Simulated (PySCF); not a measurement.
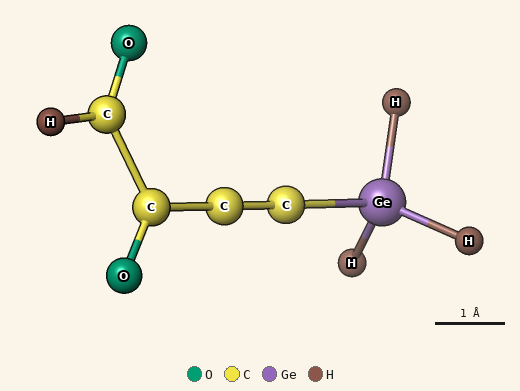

Fig. 1: The structure (ball-and-stick view, seen at a tilt). Sticks mark near contacts.

Core-level calculation of C4H4GeO2

System: C4H4GeO2, SMILES O=CC(=O)C#[C][GeH3].
Method: delta-SCF UKS SCAN, def2-TZVP on the ionised atom, pcseg-1 elsewhere, spin-free X2C (PySCF 2.14.0).

Figures and captions count atoms from 1; the log counts them from 0 in places.

## The input
```
{"job": {"kind": "xps", "basis": "def2-TZVP"}, "charge": 0, "multiplicity": 1}
O     -2.392714     1.206956    -0.243643
C     -2.450429     0.082770    -0.648083
C     -1.275151    -0.898669    -0.623449
O     -1.439442    -2.017668    -1.050627
C     -0.031856    -0.404100    -0.080263
C      1.016075     0.020006     0.378142
Ge     2.654052     0.687910     1.096742
H     -3.367567    -0.380310    -1.089377
H      2.429281     2.134911     1.546462
H      3.039874    -0.203759     2.281875
H      3.712030     0.613799    -0.008776
```

The first line tells a small driver script what to run in PySCF; the rest is the geometry in Å.

Launched with:
```bash
OMP_NUM_THREADS=1 python <driver script> task.json out
```

## What the program printed
```
ground state, core basis on atom 0 (O), 148 functions
  cycle   1  E = -2398.92754564  |g| = 1.04e+00
  cycle   2  E = -2397.74073435  |g| = 2.63e+00
  cycle   3  E = -2399.12645533  |g| = 2.15e-01
  cycle   4  E = -2399.13454598  |g| = 1.33e-01
  cycle   5  E = -2399.13848720  |g| = 7.47e-02
  cycle   6  E = -2399.13963475  |g| = 2.19e-02
  cycle   7  E = -2399.13973255  |g| = 5.62e-03
  cycle   8  E = -2399.13973773  |g| = 2.26e-03
  cycle   9  E = -2399.13973933  |g| = 1.40e-03
  cycle  10  E = -2399.13974087  |g| = 1.67e-04
  E(ground) = -2399.28258334 Eh
hole in O 1s of atom 0
[... 197 cycles left out ...]
  cycle   7  E = -2388.41124832  |g| = 6.52e-02
  cycle   8  E = -2388.41325664  |g| = 4.25e-02
  cycle   9  E = -2388.41417275  |g| = 1.82e-02
  cycle  10  E = -2388.41449120  |g| = 1.41e-02
  cycle  11  E = -2388.41465469  |g| = 7.16e-03
  cycle  12  E = -2388.41475986  |g| = 5.30e-03
  cycle  13  E = -2388.41480749  |g| = 3.12e-03
  cycle  14  E = -2388.41483859  |g| = 1.15e-03
  cycle  15  E = -2388.41484332  |g| = 6.50e-04
  cycle  16  E = -2388.41484675  |g| = 3.67e-04
  E(ion) = -2388.55893111 Eh   <S^2> = 0.8771   hole on atom = 1.000   binding energy = 291.339 eV
```

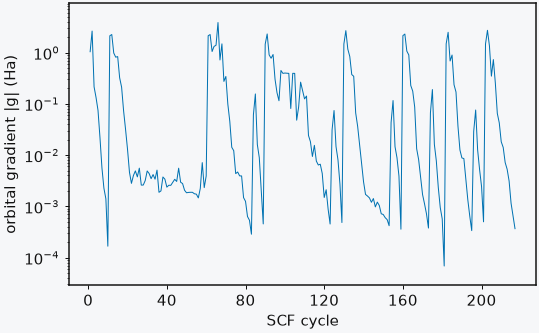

Fig. 2: Convergence of the self-consistent field: orbital gradient |g| against the SCF cycle. All cycles printed in the log are drawn one after another.

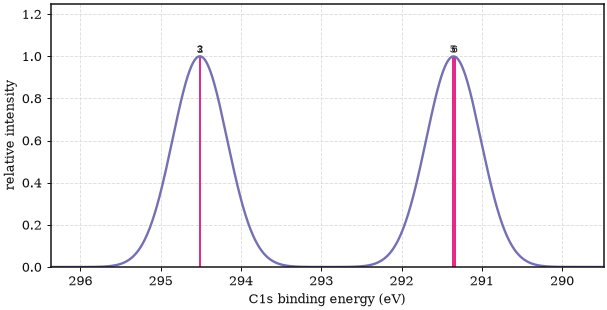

Fig. 3: C1s binding energies by ΔSCF of the atoms computed, labelled by atom number, with a Gaussian envelope of 0.8 eV full width. They run from 291.34 eV (atom 6) to 294.52 eV (atom 3).

## Results in brief

| quantity | value |
| --- | --- |
| outcome | converged |
| hardware | 1 CPU thread, shared host |
| wall time | 66 s |
| peak memory | 0.45 GiB |

## Notes

The core-hole state is spin-contaminated.

Hardware: one thread of Arm Neoverse V2. The machine was shared with other jobs.
